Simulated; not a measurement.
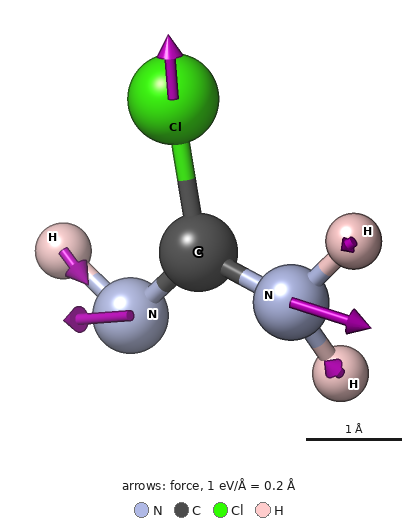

Starting geometry of CH₃ClN₂ with the computed forces as purple arrows. Style: ball-and-stick. Shown at a tilt.

The run was meant to prepare an end point of a later path (inversion) calculation, from a guessed geometry; whether the relaxed structure still is that end point isn't judged here.

Level of theory: RKS PBE0-D4/def2-SVP.

Input
```yaml
crystal:
  periodic: [false, false, false]
  atoms:
    - { symbol: "N", position_ang: [-0.5553, 1.2028, -0.1166] }
    - { symbol: C, position_ang: [-0.2675, 0.0099, -0.0835] }
    - { symbol: "N", position_ang: [0.6852, -0.4724, 0.6874] }
    - { symbol: Cl, position_ang: [-0.9837, -1.0939, -1.0893] }
    - { symbol: H, position_ang: [-1.3685, 1.3172, -0.8241] }
    - { symbol: H, position_ang: [0.72119, -0.01052, 1.62674] }
    - { symbol: H, position_ang: [0.75499, -1.49875, 0.78334] }
basis:
  gaussian: { orbitals: def2-SVP }
hamiltonian:
  xc: pbe0
  dispersion: d4
relax:
  f_tol: 0.015
  max_steps: 40
```

Run as
```bash
dft run input.yaml --threads 1 --pin off --max-ram 2048MiB --backend cpu --events-out ev --progress --plain --runs-dir out
```

Is this structure relaxed? If not, where do the atoms go?

Answer. It isn't relaxed: the largest force vector, on N1, is 5.01 eV/Å. The final displacements follow the starting forces only in part (cosine between the two patterns 0.39). The largest move after the best rigid fit is that of H6, 0.22 Å. By element the largest moves are H 0.22 Å, Cl 0.20 Å, N 0.13 Å, C 0.04 Å. Among the contacts that change: C2–Cl4 1.656 → 1.782 Å, N1–H5 1.084 → 1.016 Å, C2–N3 1.317 → 1.357 Å, N3–H6 1.047 → 1.012 Å. Among the angles between lasting bonds that change: H6–N3–H7 110.6° → 118.4°, C2–N1–H5 107.2° → 113.2°, N3–C2–Cl4 115.1° → 110.7°. Over 7 accepted moves (8 points after the start) the energy falls by 0.571 eV. Largest force component: 3.7 eV/Å at the start, 0.012 eV/Å at the end. The line search rejected the trial step at point 3 of the run, counted from 0.

Run time: the PBE0-D4/def2-SVP relaxation behind this (7 atoms in its input) took 25 s of wall time on one thread of Arm Neoverse V1, with a peak memory of 0.14 GiB. The host was shared, so the time is rough. The program was a development build.
